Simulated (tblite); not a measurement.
**Geometry relaxation of C5H14OSSi2 (part 1 of 3)**

- system: C5H14OSSi2
- method: GFN2-xTB geometry optimisation, gas phase (tblite 0.8.0)

It belongs to a series of runs on one base structure; here: H on C replaced by SSiH3.

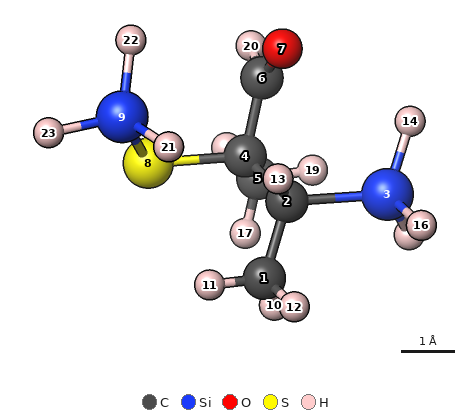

*The input geometry (ball-and-stick view, seen at a tilt; atoms are numbered from 1 in the order of the input).*

**Summary**

```tsv
quantity	value
outcome	converged
total energy	−779.0743 eV
hardware	1 CPU thread, shared host
wall time	1.9 s
peak memory	0.18 GiB
```

**Input**
```
{"job": {"kind": "relax", "xc": "GFN2-xTB", "basis": "xTB"}, "charge": 0, "multiplicity": 1}
C     -1.075300    -0.731400    -1.609000
C     -0.470700     0.327200    -0.669300
Si    -1.690500     1.814300    -0.456800
C      0.075700    -0.255900     0.685400
C     -1.040500    -0.848800     1.592200
C      0.830700     0.782600     1.523200
O      1.413500     1.760600     1.044300
S      1.263900    -1.679700     0.439400
Si     3.023900    -0.892300    -0.519300
H     -1.967600    -1.210400    -1.162400
H     -0.371000    -1.511400    -1.880000
H     -1.409500    -0.269700    -2.547800
H      0.366600     0.787200    -1.186800
H     -1.200200     2.781100     0.547400
H     -2.999100     1.286300     0.024300
H     -1.900700     2.475300    -1.764500
H     -1.611100    -1.626200     1.078800
H     -0.639000    -1.285300     2.510600
H     -1.745700    -0.070800     1.912800
H      0.907700     0.581500     2.616000
H      2.604500    -0.093500    -1.702100
H      3.760400    -0.070600     0.470100
H      3.869100    -2.023200    -0.936300
```

The first line tells a small driver script what to run in tblite; the rest is the geometry in Å.

Run as:
```bash
OMP_NUM_THREADS=1 python <driver script> task.json out
```

**What the program printed**
```
step      E/eV     max force
  0    -778.70864    2.399
  1    -778.77386    2.921
  2    -778.84678    0.489
  3    -778.88168    0.446
  4    -778.91434    0.595
  5    -778.93715    0.484
  6    -778.95914    0.246
  7    -778.97127    0.258
  8    -778.97959    0.192
  9    -778.98496    0.189
 10    -778.99010    0.191
 11    -778.99573    0.182
 12    -779.00229    0.211
 13    -779.00863    0.219
 14    -779.01344    0.193
 15    -779.01684    0.158
 16    -779.01967    0.150
 17    -779.02209    0.173
 18    -779.02400    0.121
 19    -779.02540    0.078
 20    -779.02669    0.080
 21    -779.02834    0.160
 22    -779.03039    0.200
 23    -779.03236    0.167
 24    -779.03376    0.083
 25    -779.03469    0.056
 26    -779.03553    0.071
 27    -779.03662    0.105
 28    -779.03798    0.105
 29    -779.03938    0.098
 30    -779.04060    0.065
 31    -779.04158    0.067
 32    -779.04243    0.078
 33    -779.04325    0.064
 34    -779.04395    0.058
 35    -779.04444    0.050
 36    -779.04479    0.043
 37    -779.04510    0.037
 38    -779.04545    0.036
 39    -779.04581    0.049
 40    -779.04615    0.044
 41    -779.04644    0.039
 42    -779.04671    0.034
 43    -779.04698    0.039
 44    -779.04722    0.042
 45    -779.04746    0.037
 46    -779.04771    0.035
 47    -779.04798    0.040
 48    -779.04825    0.038
 49    -779.04848    0.031
 50    -779.04868    0.038
 51    -779.04890    0.039
 52    -779.04912    0.040
 53    -779.04932    0.030
 54    -779.04949    0.032
 55    -779.04967    0.040
 56    -779.04988    0.039
 57    -779.05011    0.043
 58    -779.05029    0.027
 59    -779.05041    0.023
 60    -779.05052    0.026
 61    -779.05067    0.036
 62    -779.05087    0.037
 63    -779.05108    0.025
 64    -779.05122    0.033
 65    -779.05131    0.029
 66    -779.05139    0.024
 67    -779.05148    0.019
 68    -779.05159    0.021
 69    -779.05168    0.030
 70    -779.05177    0.021
 71    -779.05187    0.021
 72    -779.05199    0.025
 73    -779.05212    0.026
 74    -779.05225    0.022
 75    -779.05237    0.023
 76    -779.05249    0.021
 77    -779.05260    0.027
 78    -779.05271    0.031
 79    -779.05286    0.032
 80    -779.05307    0.043
 81    -779.05333    0.042
 82    -779.05359    0.038
 83    -779.05384    0.044
 84    -779.05412    0.050
 85    -779.05446    0.049
 86    -779.05485    0.048
 87    -779.05524    0.067
 88    -779.05567    0.071
 89    -779.05619    0.080
 90    -779.05656    0.067
 91    -779.05706    0.080
 92    -779.05753    0.095
 93    -779.05794    0.037
 94    -779.05831    0.046
 95    -779.05873    0.043
 96    -779.05907    0.036
 97    -779.05949    0.062
 98    -779.06001    0.082
 99    -779.06071    0.066
100    -779.06149    0.070
101    -779.06225    0.082
102    -779.06235    0.100
103    -779.06344    0.095
104    -779.06408    0.088
105    -779.06583    0.041
106    -779.06646    0.043
107    -779.06694    0.085
108    -779.06742    0.048
109    -779.06779    0.046
110    -779.06819    0.048
111    -779.06867    0.081
112    -779.06919    0.054
113    -779.06961    0.048
114    -779.06993    0.044
115    -779.07019    0.044
116    -779.07052    0.040
117    -779.07079    0.027
118    -779.07098    0.029
119    -779.07110    0.025
120    -779.07124    0.029
121    -779.07147    0.032
122    -779.07179    0.047
123    -779.07214    0.047
124    -779.07237    0.028
125    -779.07248    0.018
126    -779.07255    0.021
127    -779.07262    0.022
128    -779.07270    0.025
129    -779.07278    0.017
130    -779.07283    0.017
131    -779.07288    0.019
132    -779.07293    0.019
133    -779.07300    0.018
134    -779.07306    0.020
135    -779.07311    0.015
136    -779.07315    0.013
137    -779.07319    0.013
138    -779.07322    0.011
139    -779.07325    0.012
140    -779.07328    0.012
141    -779.07330    0.012
142    -779.07332    0.010
143    -779.07334    0.010
144    -779.07336    0.011
145    -779.07339    0.017
146    -779.07343    0.016
147    -779.07347    0.015
148    -779.07350    0.014
149    -779.07355    0.015
150    -779.07359    0.015
151    -779.07364    0.014
152    -779.07368    0.015
153    -779.07371    0.015
154    -779.07376    0.021
155    -779.07381    0.020
156    -779.07387    0.016
157    -779.07391    0.016
158    -779.07394    0.014
159    -779.07397    0.018
160    -779.07402    0.019
161    -779.07407    0.018
162    -779.07412    0.020
163    -779.07417    0.015
164    -779.07422    0.016
165    -779.07426    0.012
166    -779.07429    0.008
```

**Trajectory as extended XYZ (Å, eV, eV/Å), 21 of the 167 frames kept, from step=0 to step=166**
```
23
Properties=species:S:1:pos:R:3:forces:R:3 step=0 energy=-778.70864
C    -1.0753   -0.7314   -1.6090   -0.5540   0.0860   0.1900
C    -0.4707    0.3272   -0.6693   -0.0770  -0.2300   0.6180
Si   -1.6905    1.8143   -0.4568   -0.2890  -0.1150   0.3690
C     0.0757   -0.2559    0.6854   -0.9780   0.5050   0.3430
C    -1.0405   -0.8488    1.5922   -0.1180   0.2640  -0.1250
C     0.8307    0.7826    1.5232    1.1740   1.1900  -1.4760
O     1.4135    1.7606    1.0443   -1.1740  -1.9000   0.8770
S     1.2639   -1.6797    0.4394    0.1020   0.1670   0.0030
Si    3.0239   -0.8923   -0.5193    0.3430   0.5890  -0.2000
H    -1.9676   -1.2104   -1.1624    0.5070   0.2460  -0.1420
H    -0.3710   -1.5114   -1.8800    0.1570  -0.0610   0.1720
H    -1.4095   -0.2697   -2.5478    0.1420   0.0310   0.3120
H     0.3666    0.7872   -1.1868    0.4260  -0.1110  -0.0410
H    -1.2002    2.7811    0.5474   -0.0610  -0.2170  -0.2580
H    -2.9991    1.2863    0.0243    0.3240   0.1250  -0.1670
H    -1.9007    2.4753   -1.7645    0.1270  -0.1980   0.2590
H    -1.6111   -1.6262    1.0788    0.2500   0.1520  -0.0170
H    -0.6390   -1.2853    2.5106    0.2060   0.0100  -0.2930
H    -1.7457   -0.0708    1.9128    0.2140  -0.0370  -0.2780
H     0.9077    0.5815    2.6160   -0.1600  -0.1140  -0.4370
H     2.6045   -0.0935   -1.7021    0.1260  -0.3030   0.4330
H     3.7604   -0.0706    0.4701   -0.2890  -0.2180  -0.3010
H     3.8691   -2.0232   -0.9363   -0.3970   0.1390   0.1580
23
Properties=species:S:1:pos:R:3:forces:R:3 step=8 energy=-778.97959
C    -1.0751   -0.7191   -1.5761    0.0100  -0.0330  -0.0340
C    -0.4778    0.3285   -0.6447    0.0560  -0.0130   0.0140
Si   -1.6961    1.7875   -0.4220   -0.0740   0.0560   0.0450
C     0.0116   -0.2322    0.6767   -0.0660   0.0500   0.0730
C    -1.0603   -0.8257    1.5764   -0.0020  -0.0360  -0.0430
C     0.8289    0.7537    1.4511    0.0090  -0.1820   0.0590
O     1.4059    1.7024    0.9930    0.1300   0.0820  -0.0780
S     1.2734   -1.6122    0.4504   -0.0060  -0.1560   0.0820
Si    3.0282   -0.8398   -0.5172    0.0360   0.1470  -0.0320
H    -1.9481   -1.1975   -1.1401   -0.0250   0.0240   0.0260
H    -0.3491   -1.4947   -1.8168    0.0100  -0.0140   0.0260
H    -1.3827   -0.2372   -2.5006   -0.0060  -0.0490  -0.0700
H     0.4102    0.7365   -1.1365    0.0290   0.0910  -0.0760
H    -1.1951    2.7643    0.5341    0.0210   0.0050   0.0840
H    -3.0002    1.2797    0.0163    0.0240  -0.0290   0.0150
H    -1.8679    2.4274   -1.7229    0.0260  -0.0110  -0.0880
H    -1.5885   -1.6152    1.0511   -0.0830   0.0140   0.0260
H    -0.5907   -1.2688    2.4551   -0.1020   0.0570  -0.0160
H    -1.7582   -0.0456    1.8852    0.0340  -0.1290  -0.0220
H     0.8878    0.5029    2.5294    0.1090   0.0240  -0.0380
H     2.6069   -0.0943   -1.6946    0.0180   0.0380   0.0070
H     3.7495   -0.0484    0.4663   -0.0040   0.0700  -0.0360
H     3.7825   -2.0255   -0.9036   -0.1460  -0.0050   0.0750
23
Properties=species:S:1:pos:R:3:forces:R:3 step=17 energy=-779.02209
C    -1.0658   -0.7173   -1.5741    0.0070  -0.0500  -0.0060
C    -0.4706    0.3364   -0.6492    0.0090  -0.0130   0.0110
Si   -1.6910    1.7919   -0.4109   -0.0190  -0.0070  -0.0050
C     0.0016   -0.2381    0.6737   -0.0950   0.1190   0.0830
C    -1.0843   -0.8305    1.5608    0.0020   0.0080   0.0070
C     0.8678    0.7183    1.4295    0.0080  -0.0320   0.0320
O     1.4666    1.6443    0.9437    0.0660  -0.0080  -0.0180
S     1.2776   -1.5996    0.4797   -0.0420  -0.0890   0.0160
Si    3.0004   -0.7799   -0.5031    0.0560   0.0200  -0.0390
H    -1.9449   -1.1709   -1.1272   -0.0690  -0.0350  -0.0040
H    -0.3431   -1.5051   -1.7787    0.0180  -0.0450  -0.0050
H    -1.3644   -0.2714   -2.5193    0.0310   0.0280  -0.0220
H     0.4102    0.7620   -1.1435    0.0230  -0.0300   0.0190
H    -1.1951    2.7481    0.5724    0.0030   0.0020   0.0020
H    -2.9861    1.2629    0.0251   -0.0210   0.0030   0.0000
H    -1.8407    2.4005   -1.7323   -0.0070   0.0460   0.0080
H    -1.6196   -1.6216    1.0414    0.0410   0.0390  -0.0040
H    -0.6277   -1.2661    2.4491   -0.0550   0.0230  -0.0120
H    -1.7916   -0.0597    1.8656    0.0460  -0.0200  -0.0310
H     0.9739    0.4701    2.5032    0.0120  -0.0290  -0.0250
H     2.6072   -0.0501   -1.6982   -0.0350   0.0200   0.0030
H     3.7468    0.0295    0.4452   -0.0200   0.0300  -0.0150
H     3.6680   -2.0268   -0.8429    0.0410   0.0200   0.0050
23
Properties=species:S:1:pos:R:3:forces:R:3 step=25 energy=-779.03469
C    -1.0635   -0.7341   -1.5700    0.0000   0.0130  -0.0130
C    -0.4777    0.3290   -0.6442    0.0260  -0.0180   0.0160
Si   -1.6981    1.7912   -0.4146    0.0310  -0.0370   0.0060
C    -0.0069   -0.2282    0.6856   -0.0090   0.0010   0.0300
C    -1.0979   -0.8181    1.5628    0.0050   0.0000   0.0000
C     0.9016    0.6986    1.4257    0.0000  -0.0350   0.0200
O     1.5370    1.5963    0.9296    0.0010  -0.0250  -0.0210
S     1.2690   -1.5974    0.4848   -0.0030  -0.0310   0.0230
Si    2.9873   -0.7600   -0.5045    0.0220   0.0240  -0.0150
H    -1.9637   -1.1766   -1.1506   -0.0120   0.0160   0.0120
H    -0.3484   -1.5346   -1.7598    0.0120   0.0150   0.0520
H    -1.3272   -0.2839   -2.5235   -0.0010   0.0080  -0.0440
H     0.4134    0.7420   -1.1303   -0.0270   0.0290  -0.0350
H    -1.1971    2.7344    0.5807    0.0050  -0.0100   0.0000
H    -2.9947    1.2632    0.0229   -0.0010   0.0150  -0.0320
H    -1.8393    2.4305   -1.7236   -0.0050  -0.0020   0.0210
H    -1.6123   -1.6078    1.0218   -0.0290   0.0150   0.0450
H    -0.6683   -1.2552    2.4628    0.0130   0.0240  -0.0210
H    -1.8128   -0.0497    1.8526    0.0200  -0.0060  -0.0360
H     1.0210    0.4399    2.4946   -0.0280  -0.0080   0.0070
H     2.5770   -0.0272   -1.6927   -0.0260  -0.0330  -0.0210
H     3.7249    0.0789    0.4236   -0.0120   0.0010   0.0180
H     3.6719   -2.0042   -0.8236    0.0180   0.0460  -0.0150
23
Properties=species:S:1:pos:R:3:forces:R:3 step=33 energy=-779.04325
C    -1.0617   -0.7397   -1.5682    0.0120   0.0110  -0.0050
C    -0.4780    0.3243   -0.6440    0.0330  -0.0240   0.0420
Si   -1.6958    1.7849   -0.4099    0.0060  -0.0060   0.0050
C    -0.0073   -0.2385    0.6845    0.0120  -0.0230   0.0320
C    -1.1063   -0.8090    1.5629    0.0030  -0.0020  -0.0080
C     0.9217    0.6654    1.4248   -0.0070  -0.0140   0.0040
O     1.5911    1.5341    0.9193    0.0180   0.0150   0.0000
S     1.2778   -1.6088    0.4969   -0.0500   0.0380  -0.0140
Si    2.9754   -0.7340   -0.5070    0.0230   0.0110  -0.0190
H    -1.9818   -1.1597   -1.1683    0.0090   0.0110   0.0120
H    -0.3491   -1.5508   -1.7161   -0.0280  -0.0180  -0.0040
H    -1.2887   -0.2988   -2.5356    0.0040  -0.0170  -0.0380
H     0.4062    0.7424   -1.1381    0.0040   0.0080   0.0150
H    -1.1897    2.7149    0.5922    0.0110   0.0070   0.0480
H    -3.0062    1.2711   -0.0047   -0.0170  -0.0180   0.0150
H    -1.8373    2.4493   -1.7025    0.0210   0.0130  -0.0560
H    -1.6312   -1.6020    1.0371    0.0090  -0.0040   0.0210
H    -0.6834   -1.2304    2.4738   -0.0120   0.0210  -0.0280
H    -1.8166   -0.0272    1.8278    0.0310  -0.0140   0.0100
H     1.0275    0.4168    2.4983   -0.0500   0.0050  -0.0270
H     2.5283   -0.0420   -1.7078   -0.0020  -0.0170   0.0190
H     3.6960    0.1164    0.4244   -0.0230   0.0030  -0.0230
H     3.7045   -1.9517   -0.8298   -0.0080   0.0150  -0.0010
```

Hardware: one thread of Arm Neoverse V1. The machine was shared with other jobs.
